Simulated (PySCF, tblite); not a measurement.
# C₆H₁₁BF₃P: geometry, infrared bands and NMR shifts

Aim: predict the infrared bands and NMR shifts of C₆H₁₁BF₃P (`C=C[C@@H]1C[P@H+]([B-](F)(F)F)[C@@H]1C`).

Computed with tblite 0.8.0 and PySCF 2.14.0, with density-fitted response routines of our own, on a single molecule in the gas phase. Atoms count from 0, in the outputs and in this text.

## (1) The molecule as given

22 atoms, charge 0, multiplicity 1; geometry from: force field or distance geometry start.

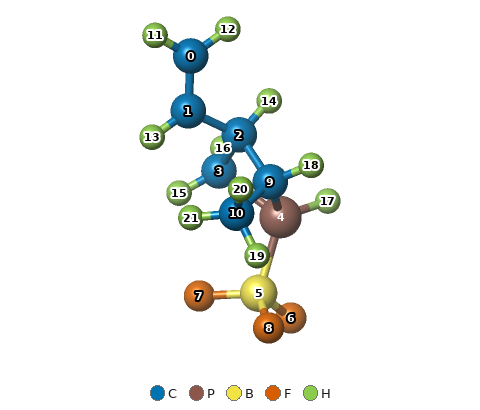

As it starts; carbon blue, phosphorus brown, boron yellow, fluorine orange, hydrogen green, atoms numbered.

## (2) Relaxing the molecule with GFN2-xTB

Job settings and geometry (Å):

```
{"job": {"kind": "relax", "xc": "GFN2-xTB", "basis": "xTB"}, "charge": 0, "multiplicity": 1}
C     -3.212500     0.447800     0.084800
C     -2.001000     0.382900    -0.441900
C     -0.854500     0.394800     0.538600
C      0.194200     1.372300     0.053800
P      1.453500     0.246500     0.765900
B      2.893600     0.086400    -0.410600
F      4.077700     0.621600     0.280000
F      2.675400     0.958700    -1.546400
F      3.200600    -1.253700    -0.854300
C      0.031200    -0.827800     0.511300
C      0.008300    -1.627900    -0.754900
H     -4.102800     0.437500    -0.570000
H     -3.373900     0.522300     1.183800
H     -1.836800     0.307700    -1.512700
H     -1.174300     0.665000     1.584700
H      0.295400     1.472100    -1.019400
H      0.154700     2.352300     0.613900
H      1.764400     0.559200     2.077700
H     -0.161000    -1.442500     1.412200
H      0.934200    -2.267500    -0.814100
H     -0.829200    -2.344200    -0.665800
H     -0.147900    -1.044000    -1.673600
```

Launch:

```bash
$ OMP_NUM_THREADS=1 python probes_run.py task.json out
```

This one command runs all jobs of the session in turn.

The program printed:

```text
step      E/eV     max force
  0    -992.24634    4.159
  1    -992.85772    2.534
  2    -993.12405    0.791
  3    -993.18971    0.891
  4    -993.28511    0.651
  5    -993.32140    0.708
  6    -993.35845    0.534
  7    -993.39273    0.534
  8    -993.43005    0.421
  9    -993.45288    0.338
 10    -993.46916    0.273
 11    -993.48316    0.264
 12    -993.49738    0.245
 13    -993.50821    0.247
 14    -993.51506    0.164
 15    -993.51879    0.138
 16    -993.52108    0.110
 17    -993.52265    0.079
 18    -993.52387    0.063
 19    -993.52493    0.090
 20    -993.52588    0.107
 21    -993.52686    0.104
 22    -993.52809    0.089
 23    -993.52988    0.091
 24    -993.53239    0.125
 25    -993.53499    0.122
 26    -993.53672    0.098
 27    -993.53801    0.102
 28    -993.53928    0.097
 29    -993.54065    0.096
 30    -993.54224    0.110
 31    -993.54386    0.114
 32    -993.54540    0.099
 33    -993.54676    0.097
 34    -993.54776    0.067
 35    -993.54839    0.046
 36    -993.54886    0.049
 37    -993.54929    0.057
 38    -993.54965    0.062
 39    -993.55000    0.057
 40    -993.55027    0.031
 41    -993.55048    0.024
 42    -993.55058    0.027
 43    -993.55070    0.025
 44    -993.55081    0.027
 45    -993.55094    0.030
 46    -993.55109    0.025
 47    -993.55124    0.025
 48    -993.55137    0.026
 49    -993.55152    0.027
 50    -993.55169    0.030
 51    -993.55185    0.026
 52    -993.55198    0.020
 53    -993.55211    0.022
 54    -993.55226    0.027
 55    -993.55244    0.037
 56    -993.55263    0.036
 57    -993.55281    0.031
 58    -993.55298    0.028
 59    -993.55316    0.026
 60    -993.55332    0.024
 61    -993.55345    0.023
 62    -993.55357    0.025
 63    -993.55370    0.028
 64    -993.55389    0.029
 65    -993.55413    0.040
 66    -993.55442    0.046
 67    -993.55476    0.042
 68    -993.55516    0.050
 69    -993.55560    0.046
 70    -993.55598    0.044
 71    -993.55631    0.045
 72    -993.55667    0.045
 73    -993.55708    0.048
 74    -993.55741    0.054
 75    -993.55750    0.047
 76    -993.55784    0.032
 77    -993.55805    0.034
 78    -993.55834    0.041
 79    -993.55862    0.028
 80    -993.55884    0.031
 81    -993.55899    0.034
 82    -993.55915    0.033
 83    -993.55934    0.028
 84    -993.55948    0.021
 85    -993.55957    0.021
 86    -993.55965    0.020
 87    -993.55977    0.021
 88    -993.55995    0.029
 89    -993.56013    0.027
 90    -993.56029    0.031
 91    -993.56045    0.034
 92    -993.56068    0.035
 93    -993.56096    0.035
 94    -993.56119    0.028
 95    -993.56132    0.019
 96    -993.56140    0.020
 97    -993.56147    0.020
 98    -993.56156    0.022
 99    -993.56165    0.020
100    -993.56173    0.020
101    -993.56181    0.019
102    -993.56189    0.022
103    -993.56197    0.018
104    -993.56202    0.010
```

Step by step: (not every step is listed)

| step | energy from step 0 (eV) | largest force (eV/Å) |
| --- | --- | --- |
| 0 | 0.0000 | 4.1591 |
| 1 | -0.6114 | 2.5343 |
| 2 | -0.8777 | 0.7911 |
| 3 | -0.9434 | 0.8909 |
| 4 | -1.0388 | 0.6511 |
| 5 | -1.0751 | 0.7081 |
| 6 | -1.1121 | 0.5337 |
| 7 | -1.1464 | 0.5337 |
| 8 | -1.1837 | 0.4209 |
| 17 | -1.2763 | 0.0786 |
| 26 | -1.2904 | 0.0985 |
| 35 | -1.3021 | 0.0465 |
| 44 | -1.3045 | 0.0273 |
| 53 | -1.3058 | 0.0224 |
| 62 | -1.3072 | 0.0251 |
| 71 | -1.3100 | 0.0451 |
| 80 | -1.3125 | 0.0315 |
| 89 | -1.3138 | 0.0274 |
| 98 | -1.3152 | 0.0216 |
| 99 | -1.3153 | 0.0201 |
| 100 | -1.3154 | 0.0203 |
| 101 | -1.3155 | 0.0186 |
| 102 | -1.3155 | 0.0217 |
| 103 | -1.3156 | 0.0176 |
| 104 | -1.3157 | 0.0099 |

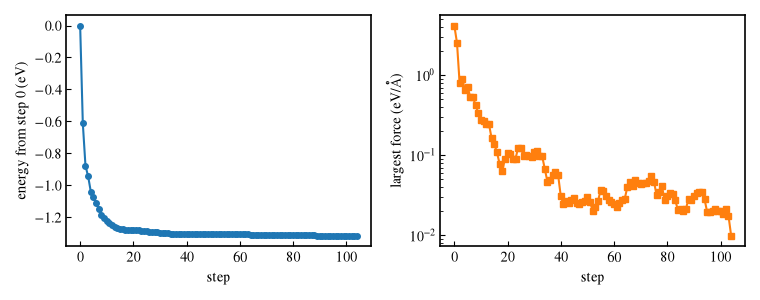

Energy and largest force along the relaxation.

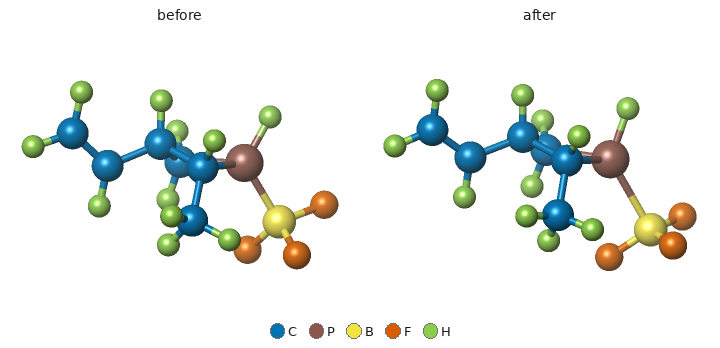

Before and after, at one scale.

Close pairs (by a distance rule), those that changed most:

| bond | before (Å) | after (Å) | change (Å) |
| --- | --- | --- | --- |
| P4–B5 | 1.866 | 2.193 | +0.326 |
| B5–F6 | 1.472 | 1.338 | -0.134 |
| B5–F8 | 1.445 | 1.341 | -0.104 |
| B5–F7 | 1.449 | 1.349 | -0.099 |
| P4–C9 | 1.801 | 1.868 | +0.068 |
| C2–C9 | 1.510 | 1.559 | +0.049 |
| C3–H16 | 1.129 | 1.088 | -0.042 |
| C10–H19 | 1.127 | 1.089 | -0.038 |

The final coordinates are the input of the step that follows.

## (3) Infrared spectrum with GFN2-xTB

Job settings and geometry (Å):

```
{"job": {"kind": "ir", "xc": "GFN2-xTB", "basis": "xTB"}, "charge": 0, "multiplicity": 1}
C     -3.327347     0.407622     0.030401
C     -2.064514     0.417333    -0.355911
C     -0.906179     0.440060     0.582908
C      0.200360     1.463205     0.242171
P      1.521041     0.276863     0.756151
B      3.183927     0.020032    -0.649888
F      4.164497     0.820684    -0.216648
F      2.544759     0.441713    -1.760902
F      3.447422    -1.294048    -0.616552
C      0.016568    -0.816370     0.580296
C      0.049274    -1.608985    -0.717516
H     -4.139700     0.392137    -0.675404
H     -3.603181     0.414143     1.072441
H     -1.815186     0.412015    -1.407639
H     -1.272910     0.607146     1.599238
H      0.270870     1.648526    -0.830918
H      0.157951     2.415345     0.766605
H      1.533583     0.482962     2.139829
H     -0.161864    -1.488883     1.422029
H      0.807602    -2.387217    -0.653086
H     -0.916921    -2.074817    -0.902526
H      0.299535    -0.970078    -1.562014
```

The program printed:

```text
mode    cm-1     km/mol
  1      28.2      0.25
  2      38.8      1.86
  3      48.2      0.83
  4      66.8      0.42
  5     109.4      1.40
  6     167.6     20.34
  7     186.1      4.22
  8     217.3      8.06
  9     237.1      0.45
 10     254.0      0.16
 11     283.0      8.42
 12     299.1     10.49
 13     385.4      5.99
 14     398.1     15.76
 15     402.3     12.04
 16     415.9     10.51
 17     486.3    558.61
 18     572.0      2.58
 19     654.5      0.40
 20     681.4      4.82
 21     704.6     34.46
 22     752.5     72.10
 23     771.5     59.37
 24     810.4    111.14
 25     838.9     11.66
 26     903.6      3.56
 27     904.8     10.79
 28     956.1      2.41
 29    1002.1      5.92
 30    1014.9      1.25
 31    1025.9     19.13
 32    1032.2      0.20
 33    1079.1      1.13
 34    1121.6      0.52
 35    1144.8    268.19
 36    1153.5     96.57
 37    1166.8      2.79
 38    1184.0    366.74
 39    1192.0     11.60
 40    1247.3      0.35
 41    1263.1      2.33
 42    1282.6      3.32
 43    1310.2      1.59
 44    1407.9      8.04
 45    1416.3      0.67
 46    1425.3      2.96
 47    1484.1      4.90
 48    1491.6      7.09
 49    1707.8      2.79
 50    2243.1    242.87
 51    2942.4      7.77
 52    2953.5     41.05
 53    2978.6      6.66
 54    3005.1     11.79
 55    3025.3     26.86
 56    3030.2     13.73
 57    3037.9      4.53
 58    3074.0     19.19
 59    3100.3     24.30
 60    3130.9     40.15
```

Which atoms move in the most intense modes:

| cm⁻¹ | km/mol | atoms |
| --- | --- | --- |
| 486 | 558.6 | B5 59 %, F7 12 %, F6 11 %, F8 11 % |
| 752 | 72.1 | C3 22 %, H17 19 %, P4 18 % |
| 772 | 59.4 | C3 21 %, H17 16 %, H16 11 % |
| 810 | 111.1 | H17 18 %, F7 15 %, F8 13 %, F6 12 % |
| 1145 | 268.2 | B5 47 %, F7 10 % |
| 1154 | 96.6 | B5 26 %, H16 15 %, H15 12 % |
| 1184 | 366.7 | B5 72 %, F6 16 %, F8 10 % |
| 2243 | 242.9 | H17 97 % |

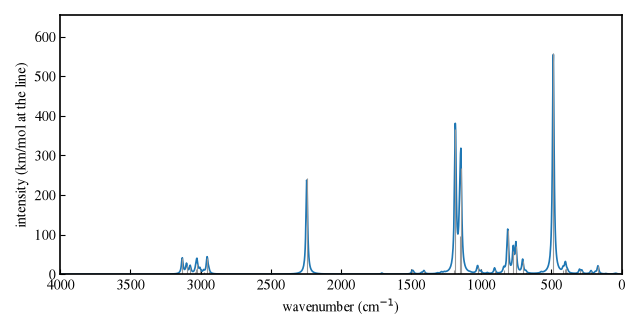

The infrared spectrum from these modes, unscaled. Lines are broadened to a width of 14 cm⁻¹ (Lorentzian).

## (4) NMR shieldings: PBE0/pcSseg-1

Same as in step 3 but for these lines:

```diff
@@ -1,2 +1,2 @@
-{"job": {"kind": "ir", "xc": "GFN2-xTB", "basis": "xTB"}, "charge": 0, "multiplicity": 1}
+{"job": {"kind": "nmr", "xc": "PBE0", "basis": "pcSseg-1"}, "charge": 0, "multiplicity": 1}
 C     -3.327347     0.407622     0.030401
```

Method: GIAO PBE0/pcSseg-1 NMR shielding, non-relativistic, gas phase.

The program printed:

```text
coarse grid: 19304 points
cycle   1  E = -900.1243075886  dE =  1.366e+00  |g| = 8.592e-01  |ddm| = 4.190e+00
cycle   2  E = -900.0351884041  dE =  8.912e-02  |g| = 1.173e+00  |ddm| = 1.382e+00
cycle   3  E = -900.2552454013  dE = -2.201e-01  |g| = 5.704e-02  |ddm| = 8.004e-01
cycle   4  E = -900.2557241656  dE = -4.788e-04  |g| = 3.591e-02  |ddm| = 8.269e-02
cycle   5  E = -900.2559854902  dE = -2.613e-04  |g| = 1.152e-02  |ddm| = 3.317e-02
cycle   6  E = -900.2560151394  dE = -2.965e-05  |g| = 3.509e-03  |ddm| = 1.214e-02
cycle   7  E = -900.2560180783  dE = -2.939e-06  |g| = 6.925e-04  |ddm| = 4.090e-03
final grid: 184288 points
cycle   8  E = -900.3347298151  dE = -9.336e-05  |g| = 1.004e-02  |ddm| = 4.947e-02
cycle   9  E = -900.3347124632  dE =  1.735e-05  |g| = 1.299e-02  |ddm| = 2.151e-02
cycle  10  E = -900.3347541501  dE = -4.169e-05  |g| = 1.729e-03  |ddm| = 1.381e-02
cycle  11  E = -900.3347548705  dE = -7.203e-07  |g| = 4.638e-04  |ddm| = 1.980e-03
cycle  12  E = -900.3347549197  dE = -4.920e-08  |g| = 1.501e-04  |ddm| = 4.495e-04
cycle  13  E = -900.3347549246  dE = -4.964e-09  |g| = 3.892e-05  |ddm| = 1.404e-04
cycle  14  E = -900.3347549250  dE = -3.552e-10  |g| = 6.779e-06  |ddm| = 4.920e-05
converged SCF energy = -900.3347549250

GIAO shielding tensors (ppm)
atom      isotropic    diamagn.    paramagn.     s11        s22        s33       span
  0 C       62.748     253.062    -190.314    -46.660     76.838    158.065    204.726
  1 C       38.660     254.974    -216.314    -84.372     51.180    149.171    233.542
  2 C      138.275     253.913    -115.638    117.196    139.452    158.177     40.981
  3 C      165.547     256.085     -90.538    149.215    157.472    189.954     40.739
  4 P      394.637     971.247    -576.610    320.669    426.864    436.378    115.710
  5 B       99.513     187.265     -87.752     87.598    103.199    107.743     20.145
  6 F      301.711     462.727    -161.016    228.747    310.393    365.992    137.245
  7 F      292.888     472.267    -179.379    236.734    278.099    363.832    127.098
  8 F      302.630     467.540    -164.910    238.263    303.768    365.859    127.596
  9 C      151.355     256.054    -104.699    137.675    144.272    172.118     34.443
 10 C      173.273     249.273     -76.001    164.673    175.879    179.266     14.593
 11 H       26.330      28.556      -2.226     23.319     24.974     30.696      7.378
 12 H       26.322      31.537      -5.215     22.627     25.230     31.110      8.483
 13 H       25.478      32.547      -7.069     21.783     24.167     30.484      8.701
 14 H       28.339      36.374      -8.035     25.573     27.147     32.296      6.723
 15 H       29.186      33.038      -3.852     26.372     28.409     32.777      6.405
 16 H       29.555      32.302      -2.747     25.904     26.475     36.285     10.381
 17 H       26.766      32.564      -5.798     23.523     25.092     31.682      8.158
 18 H       29.153      34.622      -5.469     24.865     27.984     34.610      9.745
 19 H       30.111      30.311      -0.200     25.444     28.274     36.613     11.169
 20 H       30.327      30.932      -0.605     25.231     28.453     37.296     12.065
 21 H       29.895      32.329      -2.433     26.642     29.217     33.828      7.186
```

Wall time 2.9 min (1 thread, shared host).

Shifts follow as δ = σ(reference) − σ, with reference shieldings (ppm) from runs at the same level and on the same kind of geometry: 1H TMS 31.72, 13C TMS 186.9, 19F CFCl3 170.9, 31P H3PO4 318.4, 11B BF3·OEt2 100.1. The references are single molecules in the gas phase. Atoms listed in one row are averaged.

| atoms | environment | σ (ppm) | δ (ppm) | δ scaled to CDCl3 |
| --- | --- | --- | --- | --- |
| C1 | alkene CH | 38.7 | 148.3 | 142.8 |
| C0 | terminal =CH2 carbon | 62.7 | 124.2 | 119.3 |
| C2 | allylic sp3 CH | 138.3 | 48.6 | 45.6 |
| C9 | sp3 CH bonded to P | 151.4 | 35.6 | 32.8 |
| C3 | sp3 CH2 bonded to P | 165.5 | 21.4 | 19.0 |
| C10 | methyl carbon | 173.3 | 13.7 | 11.4 |
| H13 | hydrogen on an alkene CH | 25.48 | 6.24 | 5.99 |
| H12 | hydrogen on a terminal =CH2 carbon | 26.32 | 5.39 | 5.19 |
| H11 | hydrogen on a terminal =CH2 carbon | 26.33 | 5.39 | 5.18 |
| H17 | hydrogen on a phosphorus bonded to 2 C, B, in a 4-membered ring | 26.77 | 4.95 | – |
| H14 | hydrogen on an allylic sp3 CH | 28.34 | 3.38 | 3.29 |
| H18 | hydrogen on an sp3 CH bonded to P | 29.15 | 2.56 | 2.52 |
| H15 | hydrogen on an sp3 CH2 bonded to P | 29.19 | 2.53 | 2.49 |
| H16 | hydrogen on an sp3 CH2 bonded to P | 29.55 | 2.16 | 2.14 |
| H19, H20, H21 | hydrogen on a methyl carbon | 30.11 | 1.61 | 1.62 |
| P4 | phosphorus bonded to 2 C, B, H, in a 4-membered ring | 394.6 | -76.3 | – |
| B5 | boron bonded to 3 F, P | 99.5 | 0.6 | – |
| F6, F7, F8 | fluorine bonded to B | 299.1 | -128.1 | – |

The scaled column applies a straight-line fit of computed shieldings to shifts measured in CDCl3, and one for carbons that bear F (root-mean-square error 0.16 ppm for H, 1.9 ppm for C).

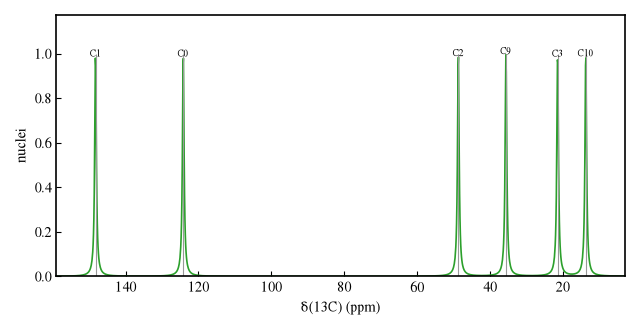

13C lines at the computed shifts, without couplings. Lines are broadened to a width of 0.54 ppm (Lorentzian).

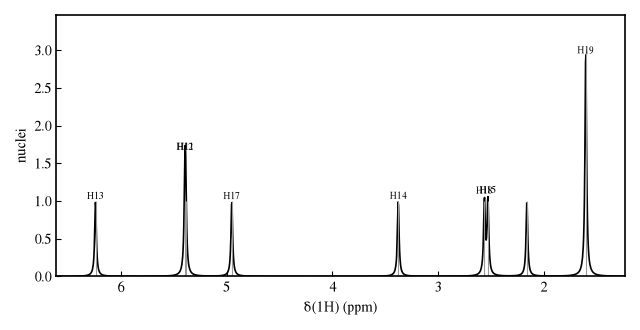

1H lines at the computed shifts, without couplings. Lines are broadened to a width of 0.02 ppm (Lorentzian).

The run also stored atomic charges by several schemes (e):

| atoms | Mulliken | IAO | Hirshfeld | ESP fit |
| --- | --- | --- | --- | --- |
| C0 | -0.12 | -0.31 | -0.09 | -0.44 |
| C1 | -0.15 | -0.14 | -0.04 | -0.17 |
| C2 | -0.24 | -0.11 | -0.02 | 0.08 |
| C3 | -0.31 | -0.44 | -0.10 | -0.29 |
| P4 | 0.16 | 0.61 | 0.29 | 0.13 |
| B5 | 0.89 | 0.69 | 0.22 | 0.69 |
| F6, F7, F8 | -0.34 | -0.38 | -0.19 | -0.34 |
| C9 | -0.45 | -0.26 | -0.05 | 0.10 |
| C10 | -0.21 | -0.42 | -0.12 | -0.43 |

IAO charges:

C0 -0.31; C1 -0.14; C2 -0.11; C3 -0.44; P4 0.61; B5 0.69; F6 -0.37; F7 -0.38; F8 -0.38; C9 -0.26; C10 -0.42; H11 0.16; H12 0.15; H13 0.14; H14 0.14; H15 0.17; H16 0.16; H17 0.00; H18 0.15; H19 0.16; H20 0.15; H21 0.15

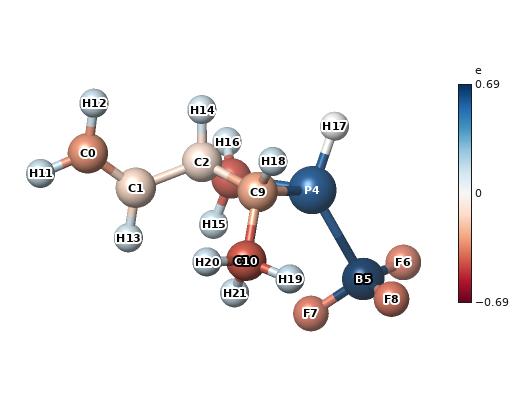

IAO charges, as colours on the atoms.

Mayer bond orders: C0–C1 1.98, C1–C2 1.01, C2–C3 0.97, C3–P4 0.98, P4–B5 0.33, B5–F6 1.03, B5–F7 0.96, B5–F8 1.00, P4–C9 0.95, C9–C10 1.04, C9–C2 0.92.

Ring of atoms C2, C3, P4, C9: NICS(0) -0.9, NICS(1) -0.9, NICS(1)zz 5.4 ppm.

## (5) Summary of results

| quantity | value |
| --- | --- |
| strongest single infrared mode (GFN2-xTB) | 486 cm⁻¹, 559 km/mol |
| zero-point energy (GFN2-xTB) | 101.9 kcal/mol |
| 13C shifts against TMS (PBE0/pcSseg-1) | 148.3, 124.2, 48.6, 35.6, 21.4, 13.7 ppm |
| 1H shifts against TMS (PBE0/pcSseg-1) | 6.24, 5.39, 5.39, 4.95, 3.38, 2.56, 2.53, 2.16, 1.61 ppm |
| 31P shifts against H3PO4 (PBE0/pcSseg-1) | -76.3 ppm |
| 11B shifts against BF3·OEt2 (PBE0/pcSseg-1) | 0.6 ppm |
| 19F shifts against CFCl3 (PBE0/pcSseg-1) | -128.1 ppm |

Over 104 steps the energy fell by 1.316 eV; of the bonded pairs, P4–B5 changed most, 1.866 to 2.193 Å. No mode is imaginary among the 60: a minimum at this level. The strongest single mode, at 486 cm⁻¹, moves mainly B5. Unscaled tight-binding wavenumbers are off by several per cent, some by more. Its intensities can rank the bands wrongly. The most deshielded carbon is C1 (alkene CH), at 148.3 ppm: as expected for a trigonal carbon in a double bond. The most deshielded hydrogen is H13 (hydrogen on an alkene CH), at 6.24 ppm: olefinic region. At PBE0/pcSseg-1: Shielding is most anisotropic at C1 (span 234 ppm, paramagnetic term -216 ppm).
